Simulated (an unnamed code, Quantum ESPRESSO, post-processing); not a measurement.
# Work function of Ca(111), 5 layers, one monolayer of S on hcp sites, part 5 of 6

Wanted: work functions and the surface dipole of Ca(111), 5 layers, one monolayer of S on hcp sites at several levels, with their cost.

Quantum ESPRESSO 7.5; plane-wave DFT, PBE, GBRV ultrasoft pseudopotentials; geometry and cross-check by the unnamed code with PAW datasets.

So far. Step 9 (Ground state: PBE, SG15 norm-conserving): The upper face goes from 6.983 eV (PBE, GBRV) to 6.995 eV, a change of +0.011 eV, a small one, from the pseudopotentials and their cutoffs. Step 10 (Ground state: PW91, GBRV ultrasoft): The upper face goes from 6.983 eV (PBE, GBRV) to 7.022 eV, a change of +0.039 eV.

## Step 11: SCF with pw.x: revPBE, GBRV ultrasoft

Level of this step: plane-wave DFT, revPBE, GBRV ultrasoft pseudopotentials made under PBE (Quantum ESPRESSO 7.5). input_dft overrides the functional of the files.

Input file gbrv-revpbe.in:

```
&control
  prefix = 'gbrv-revpbe'
  outdir = './out'
  pseudo_dir = './pseudo'
  calculation = 'scf'
  tprnfor = .true.
/
&system
  ibrav = 0
  nat = 6
  ntyp = 2
  ecutwfc = 40
  ecutrho = 200
  input_dft = 'revpbe'
  occupations = 'smearing'
  smearing = 'mv'
  degauss = 0.02
  assume_isolated = 'esm'
  esm_bc = 'bc1'
/
&electrons
  conv_thr = 1e-07
  mixing_beta = 0.4
  electron_maxstep = 120
  mixing_mode = 'local-TF'
/
ATOMIC_SPECIES
  Ca  40.0780  ca_pbe_v1.uspp.F.UPF
  S   32.0600  s_pbe_v1.4.uspp.F.UPF
CELL_PARAMETERS angstrom
  3.94565583902055 0.00000000000000 0.00000000000000
  1.97282791951028 3.41703819118220 0.00000000000000
  0.00000000000000 0.00000000000000 31.88645800830000
ATOMIC_POSITIONS crystal
  Ca  0.666666666667 0.666666666667 -0.217762922040
  Ca  -0.000000000000 -0.000000000000 -0.116728981440
  Ca  0.333333333333 0.333333333333 -0.015695040940
  Ca  0.666666666667 0.666666666667 0.083582865871
  Ca  -0.000000000000 -0.000000000000 0.185424021345
  S   0.666666666667 0.666666666667 0.217762922040
K_POINTS automatic
  6 6 1 0 0 0
```

Started as:

```sh
$ OMP_NUM_THREADS=1 mpirun -n 4 pw.x -nk 2 -in gbrv-revpbe.in > gbrv-revpbe.out
```

What it wrote:

```text
[banner, memory and clock lines left out]
Program PWSCF v.7.5 starts
[citation notice left out]

[...]
Message from routine setup:
[...]
bravais-lattice index     =            0
     lattice parameter (alat)  =       7.4562  a.u.
     unit-cell volume          =    2901.1616 (a.u.)^3
     number of atoms/cell      =            6
     number of atomic types    =            2
     number of electrons       =        56.00
     number of Kohn-Sham states=           34
     kinetic-energy cutoff     =      40.0000  Ry
     charge density cutoff     =     200.0000  Ry
     scf convergence threshold =      1.0E-07
     mixing beta               =       0.4000
     number of iterations used =            8  local-TF  mixing
     Exchange-correlation= REVPBE
                           (   1   4   4   4   0   0   0)

     Effective Screening Medium Method
     Boundary Conditions: Vacuum-Slab-Vacuum
     total charge in unit cell        =   0.0000
     grid points for fit at edges     =        4

[...]
PseudoPot. # 1 for Ca read from file:
     ./pseudo/ca_pbe_v1.uspp.F.UPF
     Pseudo is Ultrasoft + core correction, Zval = 10.0
     Generated by new atomic code, or converted to UPF format
     Using radial grid of  845 points,  6 beta functions with:
                l(1) =   0
                l(2) =   0
                l(3) =   1
                l(4) =   1
                l(5) =   2
                l(6) =   2
     Q(r) pseudized with  8 coefficients,  rinner =    1.500   1.500   1.500
                                                       1.500   1.500

     PseudoPot. # 2 for S  read from file:
     ./pseudo/s_pbe_v1.4.uspp.F.UPF
     Pseudo is Ultrasoft + core correction, Zval =  6.0
     Generated by new atomic code, or converted to UPF format
     Using radial grid of  907 points,  6 beta functions with:
                l(1) =   0
                l(2) =   0
                l(3) =   1
                l(4) =   1
                l(5) =   2
                l(6) =   2
     Q(r) pseudized with  8 coefficients,  rinner =    1.300   1.300   1.300
                                                       1.300   1.300

     atomic species   valence    mass     pseudopotential
     Ca               10.00    40.07800     Ca( 1.00)
     S                 6.00    32.06000     S ( 1.00)

      6 Sym. Ops. (no inversion) found

[...]
number of k points=     7  Marzari-Vanderbilt smearing, width (Ry)=  0.0200
[...]
Dense  grid:   138559 G-vectors     FFT dimensions: (  36,  36, 288)

     Smooth grid:    98673 G-vectors     FFT dimensions: (  30,  30, 243)

     Initial potential from superposition of free atoms

     starting charge      55.9727, renormalised to      56.0000

     negative rho (up, down):  3.437E-05 0.000E+00
     Starting wfcs are   54 randomized atomic wfcs

     Self-consistent Calculation

     iteration #  1     ecut=    40.00 Ry     beta= 0.40
     Davidson diagonalization with overlap
     ethr =  1.00E-02,  avg # of iterations =  1.0

     total energy              =    -398.91208948 Ry
     estimated scf accuracy    <       0.91541642 Ry

     iteration #  2     ecut=    40.00 Ry     beta= 0.40
[...]
negative rho (up, down):  2.816E-06 0.000E+00

[...]
total energy              =    -399.08845123 Ry
     estimated scf accuracy    <       1.34588691 Ry

     iteration #  3     ecut=    40.00 Ry     beta= 0.40
[...]
negative rho (up, down):  1.723E-05 0.000E+00

[...]
total energy              =    -398.87699348 Ry
     estimated scf accuracy    <       1.93374351 Ry

     iteration #  4     ecut=    40.00 Ry     beta= 0.40
[...]
negative rho (up, down):  4.490E-04 0.000E+00

[...]
total energy              =    -398.96497470 Ry
     estimated scf accuracy    <       0.12523191 Ry

     iteration #  5     ecut=    40.00 Ry     beta= 0.40
[...]
c_bands:  3 eigenvalues not converged
     c_bands:  3 eigenvalues not converged
     c_bands:  1 eigenvalues not converged
[...]
negative rho (up, down):  4.900E-04 0.000E+00

[...]
total energy              =    -399.06507899 Ry
     estimated scf accuracy    <       0.11068902 Ry

     iteration #  6     ecut=    40.00 Ry     beta= 0.40
[...]
negative rho (up, down):  1.038E-03 0.000E+00

[...]
total energy              =    -399.03145093 Ry
     estimated scf accuracy    <       0.11556274 Ry

[...]
iteration # 47     ecut=    40.00 Ry     beta= 0.40
[...]
negative rho (up, down):  3.577E-05 0.000E+00

[...]
total energy              =    -399.05786255 Ry
     estimated scf accuracy    <       0.00000018 Ry

     iteration # 48     ecut=    40.00 Ry     beta= 0.40
[...]
negative rho (up, down):  3.543E-05 0.000E+00

[...]
total energy              =    -399.05786252 Ry
     estimated scf accuracy    <       0.00000019 Ry

     iteration # 49     ecut=    40.00 Ry     beta= 0.40
[...]
negative rho (up, down):  3.601E-05 0.000E+00

[...]
total energy              =    -399.05786255 Ry
     estimated scf accuracy    <       0.00000011 Ry

     iteration # 50     ecut=    40.00 Ry     beta= 0.40
[...]
negative rho (up, down):  4.840E-05 0.000E+00

[...]
End of self-consistent calculation

          k = 0.0000 0.0000 0.0000 ( 12415 PWs)   bands (ev):

   -47.5222 -47.2939 -47.1257 -47.1059 -43.7645 -28.5373 -28.4019 -28.4019
   -28.2924 -28.1936 -28.1936 -28.1160 -28.0531 -28.0390 -28.0390 -28.0194
   -28.0194 -24.9812 -24.7676 -24.7676 -15.3031  -8.7788  -8.3304  -7.5691
    -6.7339  -6.1746  -5.2893  -5.2893  -4.9748  -4.3940  -3.8642  -3.3191
    -2.8207  -2.7993

          k = 0.0000 0.1925 0.0000 ( 12467 PWs)   bands (ev):

   -47.5203 -47.2920 -47.1237 -47.1041 -43.7615 -28.5341 -28.4248 -28.4074
   -28.2884 -28.2174 -28.1992 -28.1112 -28.0662 -28.0498 -28.0449 -28.0407
   -28.0246 -24.9742 -24.8163 -24.7771 -15.1927  -8.3788  -7.9446  -7.2116
    -6.4482  -5.9132  -5.6372  -5.2341  -4.8670  -4.2610  -3.8073  -3.3969
    -3.2656  -3.1743

[...]
the Fermi energy is    -4.9096 ev

!    total energy              =    -399.05785851 Ry
     estimated scf accuracy    <       0.00000008 Ry
     smearing contrib. (-TS)   =       0.00270385 Ry
     internal energy E=F+TS    =    -399.06056236 Ry

     The total energy is F=E-TS. E is the sum of the following terms:
     one-electron contribution =    8526.79326796 Ry
     hartree contribution      =   -4277.99376865 Ry
     xc contribution           =     -67.82951736 Ry
     ewald contribution        =   -4580.03054431 Ry

     convergence has been achieved in  50 iterations

     negative rho (up, down):  4.840E-05 0.000E+00

     Forces acting on atoms (cartesian axes, Ry/au):

     atom    1 type  1   force =    -0.00000000   -0.00000000    0.00079938
     atom    2 type  1   force =     0.00000000    0.00000000   -0.00085827
     atom    3 type  1   force =     0.00000000    0.00000000   -0.00166046
     atom    4 type  1   force =     0.00000000    0.00000000    0.00162842
     atom    5 type  1   force =    -0.00000000   -0.00000000    0.00330239
     atom    6 type  2   force =     0.00000000    0.00000000   -0.00342694

     Total force =     0.005425     Total SCF correction =     0.001010
     SCF correction compared to forces is large: reduce conv_thr to get better values

[...]
```

Numbers from this step:

| Quantity | Value |
| --- | --- |
| free energy | -5429.4588 eV |
| Fermi energy | -4.910 eV |
| vacuum line at the lower end of the cell, over the Fermi level | 2.913 eV |
| vacuum line at the upper end of the cell, over the Fermi level | 6.906 eV |

The potential energy, planar mean oscillates, so the rows of the table below give means over windows of 3.21 Å about each position, cut where the curve ends. Its maxima inside the range that stand out by 2 % of the span (Å: eV): -5.3: 1.55, -2.1: 1.62, 1.1: 1.43, 4.4: 1.30. Its minima: -7.0: -11.6, -3.8: -11.5, -0.6: -11.4, 2.7: -11.5, 6.0: -9.09.

Electrostatic potential energy of an electron; zero at the Fermi level. Potential energy, planar mean against z; means over each step:

```
 z (Å)  potential energy, planar mean (eV)
-14.33                                2.91
-11.12                                2.87
 -7.92                               -2.90
 -4.71                               -3.37
 -1.50                               -3.33
  1.71                               -3.49
  4.92                               -2.74
  8.13                                2.60
 11.34                                6.91
 14.55                                6.91
```

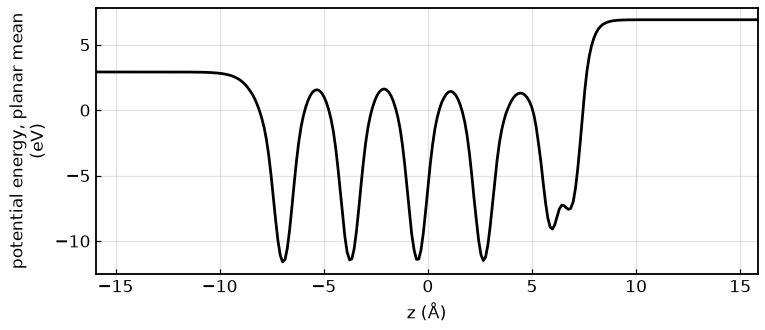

Potential energy, planar mean, plotted against z.

The upper face goes from 6.983 eV (PBE, GBRV) to 6.906 eV, a change of -0.078 eV.

## Step 12: All levels side by side

All levels:

```
                                                  level  upper face (eV)  lower face (eV)  dipole (e Å)  CPU time (s)
                                   QE PBE GBRV, sawtooth             6.99            2.964       -0.2999             -
                                    QE PBE GBRV, ESM bc1            6.983            2.975             -             -
                    QE PBE SG15 norm-conserving, ESM bc1            6.995             2.96             -             -
                         QE PW91 GBRV ultrasoft, ESM bc1            7.022            2.976             -             -
                       QE revPBE GBRV ultrasoft, ESM bc1            6.906            2.913             -             -
unnamed-code PBE PAW, sawtooth (time of the whole relaxation)            6.728            3.006       -0.2773         85.75
```

The times are CPU seconds on a shared host.

[end of part 5 of 6]

[Logs are printed without paths, hosts, clocks, repeated set-up lines and the standing remarks that a program may print on its own settings, such as how far it seeks lower states.]

[Hosts, paths, dates, database ids (printed as entryN), source tags and the programs' standing remarks are cut or masked in the printed files.]

[Maps of the electrostatic potential energy from the unnamed code leave out the sawtooth potential of an applied field or a dipole correction, so their vacuum need not be flat; planar profiles and work functions include it.]
